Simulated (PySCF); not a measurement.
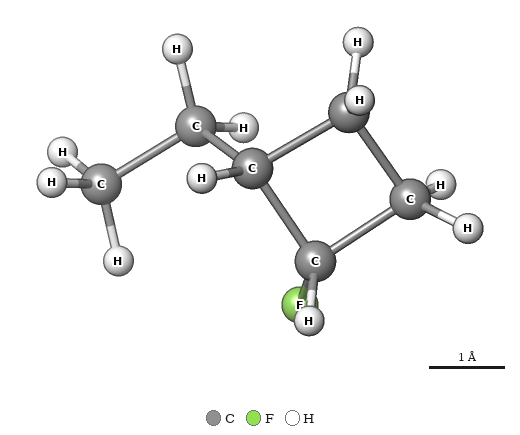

**Figure 1.** The structure as given in the input (ball-and-stick view, seen at a tilt).

## NMR shielding calculation, with input and output: C₆H₁₁F

The run: NMR shielding calculation of C₆H₁₁F. Method and program: GIAO WP04/pcSseg-1 NMR shielding, non-relativistic, gas phase (PySCF 2.14.0).

The geometry comes from this level: GFN2-xTB. Figures and captions count atoms from 1; the log counts them from 0 in places.

**The input**
```
{"job": {"kind": "nmr", "xc": "WP04", "basis": "pcSseg-1", "pop": false}, "charge": 0, "multiplicity": 1}
C      2.306699    -0.449014     0.002477
C      1.081351     0.220814     0.612723
C     -0.013872     0.460901    -0.419024
C     -1.278145     1.141999     0.145917
C     -2.044217    -0.185140     0.032368
C     -0.874202    -0.775000    -0.759245
F     -0.415858    -1.980120    -0.283312
H      3.069349    -0.601836     0.762045
H      2.727036     0.170050    -0.787895
H      2.041375    -1.415840    -0.416496
H      1.366685     1.184043     1.043795
H      0.687527    -0.405296     1.415052
H      0.412679     0.949063    -1.297921
H     -1.171925     1.533650     1.154865
H     -1.672767     1.923794    -0.498500
H     -2.999235    -0.154637    -0.485915
H     -2.169875    -0.688841     0.987723
H     -1.061366    -0.922270    -1.826981
```

The first line tells a small driver script what to run in PySCF; the rest is the geometry in Å.

Run on 1 CPU thread, shared host.

Command:
```bash
OMP_NUM_THREADS=1 python <driver script> task.json out
```

**Log**
```
coarse grid: 14424 points
cycle   1  E = -342.6753370588  dE =  5.940e-01  |g| = 9.147e-01  |ddm| = 3.766e+00
cycle   2  E = -342.5412171346  dE =  1.341e-01  |g| = 1.274e+00  |ddm| = 1.618e+00
cycle   3  E = -342.8366289412  dE = -2.954e-01  |g| = 1.272e-01  |ddm| = 1.026e+00
cycle   4  E = -342.8391391830  dE = -2.510e-03  |g| = 5.154e-02  |ddm| = 1.181e-01
cycle   5  E = -342.8396947500  dE = -5.556e-04  |g| = 7.643e-03  |ddm| = 4.413e-02
cycle   6  E = -342.8397052511  dE = -1.050e-05  |g| = 3.244e-03  |ddm| = 9.906e-03
cycle   7  E = -342.8397076168  dE = -2.366e-06  |g| = 5.107e-04  |ddm| = 2.701e-03
final grid: 137944 points
cycle   8  E = -342.9143468047  dE = -8.345e-05  |g| = 1.134e-02  |ddm| = 4.278e-02
cycle   9  E = -342.9143167183  dE =  3.009e-05  |g| = 1.661e-02  |ddm| = 2.120e-02
cycle  10  E = -342.9143770289  dE = -6.031e-05  |g| = 1.695e-03  |ddm| = 1.254e-02
cycle  11  E = -342.9143774919  dE = -4.630e-07  |g| = 2.947e-04  |ddm| = 1.292e-03
cycle  12  E = -342.9143775066  dE = -1.468e-08  |g| = 5.589e-05  |ddm| = 2.498e-04
cycle  13  E = -342.9143775071  dE = -5.506e-10  |g| = 2.566e-05  |ddm| = 7.139e-05
```

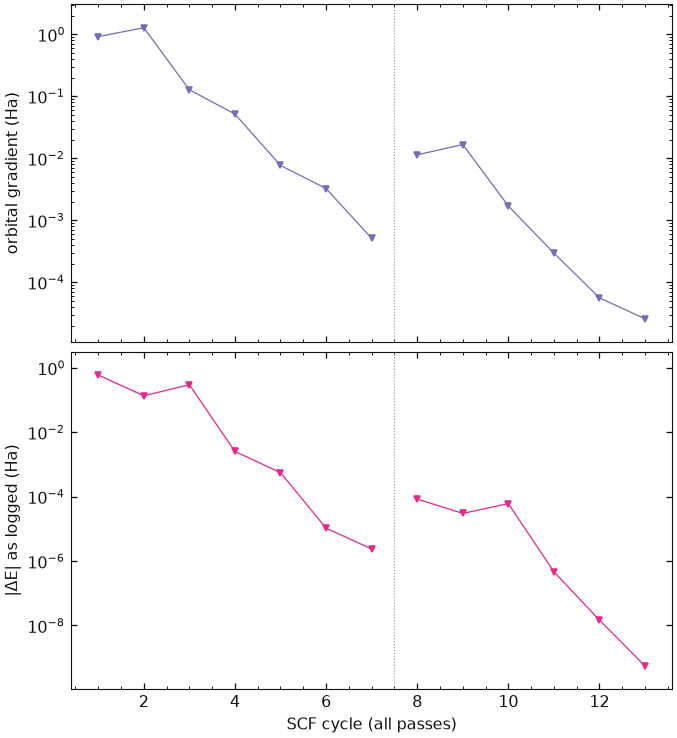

**Figure 2.** Convergence of the self-consistent field: orbital gradient and size of the energy change against the SCF cycle. The dotted line marks the change from a coarse to the final integration grid. The first 7 cycles use a coarse grid, the final grid takes over at cycle 8, and the field converges after 13 cycles in all.

```
converged SCF energy = -342.9143775071

GIAO shielding tensors (ppm)
atom      isotropic    diamagn.    paramagn.     s11        s22        s33       span
  0 C      157.267     247.092     -89.825    144.849    152.831    174.121     29.272
  1 C      144.390     248.722    -104.333    125.207    146.591    161.372     36.165
  2 C      127.893     253.492    -125.599    113.598    129.774    140.306     26.708
  3 C      151.979     252.169    -100.190    134.352    151.781    169.803     35.452
  4 C      142.901     254.316    -111.415    124.374    136.202    168.128     43.755
  5 C       80.528     245.464    -164.936     42.131     65.232    134.220     92.090
  6 F      378.576     478.777    -100.201    333.390    386.332    416.006     82.616
  7 H       30.931      28.173       2.758     26.764     28.167     37.861     11.097
  8 H       31.227      30.258       0.969     27.481     29.219     36.980      9.500
  9 H       30.624      31.278      -0.654     25.655     31.132     35.086      9.430
 10 H       30.672      32.027      -1.354     25.939     30.250     35.828      9.889
 11 H       30.039      33.664      -3.625     26.977     30.024     33.116      6.139
 12 H       29.751      34.728      -4.977     26.364     29.804     33.085      6.722
 13 H       30.577      31.950      -1.373     27.464     28.750     35.517      8.053
 14 H       30.297      30.921      -0.624     27.389     27.740     35.762      8.373
 15 H       29.708      29.102       0.605     26.467     27.395     35.261      8.793
 16 H       29.677      31.409      -1.732     27.300     27.753     33.979      6.679
 17 H       26.949      31.062      -4.113     23.627     27.407     29.813      6.187
```

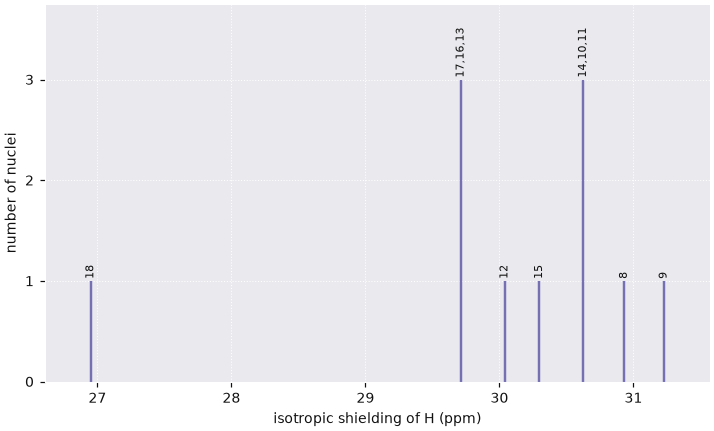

**Figure 3.** Isotropic shieldings of the hydrogen nuclei in this fixed geometry, labelled by atom number; shielding grows to the right, so chemical shift grows to the left. The least shielded is H18 (26.9 ppm), the most shielded H9 (31.2 ppm).

**Key numbers**

| quantity | value |
| --- | --- |
| outcome | converged |
| total energy | −342.914378 hartree |
| HOMO | −9.56 eV |
| LUMO | −0.31 eV |
| dipole moment | 1.80 D |
| isotropic shielding, C | 80.5 to 157.3 ppm |
| isotropic shielding, F | 378.6 ppm |
| isotropic shielding, H | 26.9 to 31.2 ppm |
| wall time | 22 s |
| peak memory | 0.82 GiB |

**Notes**

Settings chosen away from the usual ones: WP04/pcSseg-1.

Hardware used: one thread of Arm Neoverse V1. The machine was shared with other jobs.
